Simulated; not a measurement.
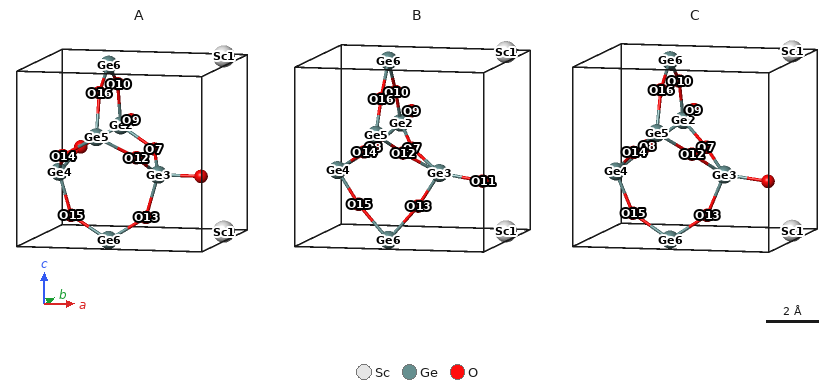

3 geometries from one relaxation of crystalline ScGe₅O₁₀ (a generated structure, set up in P-4m2) (coarse preliminary run), in shuffled order. A ball-and-stick model of the cell of the calculation (origin shifted), seen slightly off an axis.

Computed with an electronic-structure code, DFT PBE, scalar-relativistic, plane waves, PAW. Set-up: plane-wave cutoff 420 eV; k-point mesh 2 × 2 × 4; occupations gaussian; smearing width 0.1 eV; no spin polarisation; cell and atoms relaxed; force threshold 0.04 eV/Å; at most 70 steps.

Order the frames from highest to lowest energy.

B, C, A. They are steps 0, 3, 11, at +29.019 eV per cell of the calculation, +4.770 eV per cell of the calculation relative to the last. Over 10 accepted moves (11 points after the start) the energy falls by 29.019 eV per cell of the calculation. Largest force component: 9.6 eV/Å at the start, 0.00085 eV/Å at the end. Pressure: 25.39 GPa at the start and −0.16 GPa at the end. The SCF was repeated once at an unchanged geometry on a basis and grid sized afresh for the cell, which shifted the energy by 35.3 meV per cell of the calculation at most. The largest moves relative to the cell, 1.02 Å, are those of O7, O8, O12 and O14. O7 goes along [1 1 0]. By element the largest moves are O 1.02 Å, Ge 0.01 Å. Sc stays in place. The drawn cell changes as follows: a = b 7.616 → 7.464 Å (−2.0 %), c 7.073 → 6.917 Å (−2.2 %); the volume changes by −6.1 %. Near-neighbour distances that change, for instance: O12–O14 1.559 → 2.970 Å, Ge2–O10 1.576 → 1.771 Å, Ge2–O7 1.716 → 1.775 Å, Ge6–O10 1.820 → 1.771 Å. Bond angles that change, for instance: O7–Ge3–O11 144.0° → 107.1°, O10–Ge6–O16 82.7° → 116.7°, Ge2–O10–Ge6 171.3° → 137.7°. The space group stays P-4m2 (No. 115). The run took 8.3 min on 1 thread of Arm Neoverse V1, with other jobs on the host, peak memory 0.7 GiB.

Limits of the set-up: the k-point mesh may be coarse for a cell with partly filled bands; an odd number of electrons was run without spin polarisation, which fails if the electron would localise.
